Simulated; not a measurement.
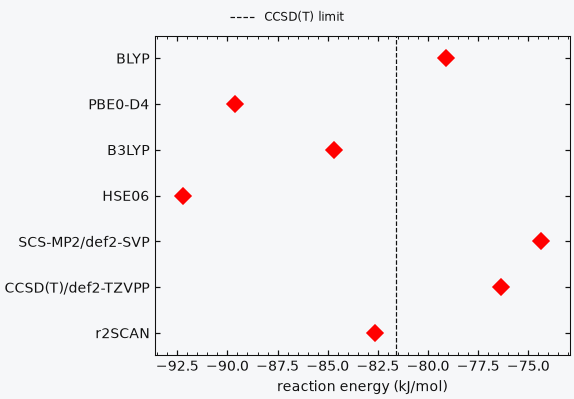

Electronic reaction energy of CH₅FOSn (FC[O][SnH3]) + HBr (Br) → SnH₃Br ([Br][SnH3]) + CH₃FO (OCF) (SMILES in brackets) at several levels (functionals in def2-TZVPP unless a basis is named), isolated molecules at PBE0-D4 triple-zeta geometries, minima by their frequencies, no zero-point or thermal terms. The line is frozen-core CCSD(T) at the basis limit (MP2 extrapolated from triple and quadruple zeta, plus CCSD(T) less MP2 in a smaller set). No dispersion term is added to BLYP, B3LYP, HSE06 and r2SCAN. The distance of SCS-MP2/def2-SVP and CCSD(T)/def2-TZVPP to the limit includes basis error. Core potentials past Kr. The limit lies 5.2 kJ/mol from CCSD(T)/def2-TZVPP, so the line itself is uncertain by a part of that.

Q: What range do the values span, the line included?

A: From −92.2 kJ/mol (HSE06) to −74.4 kJ/mol (SCS-MP2/def2-SVP).

Q: What do zero-point energy and temperature add?

A: Zero-point change 13.7 kJ/mol; at 298.15 K and 1 bar the CCSD(T) limit plus thermal terms gives an enthalpy of reaction of −70.5 and a free energy of −71.9 kJ/mol (harmonic PBE0-D4 modes, ideal gas).

Note: no scalar relativity up to krypton; outer-core shells are correlated without core-valence functions, which makes the correlated values less sure; spin-orbit coupling is left out, and with Sn it can shift these values; one conformer of each flexible molecule.
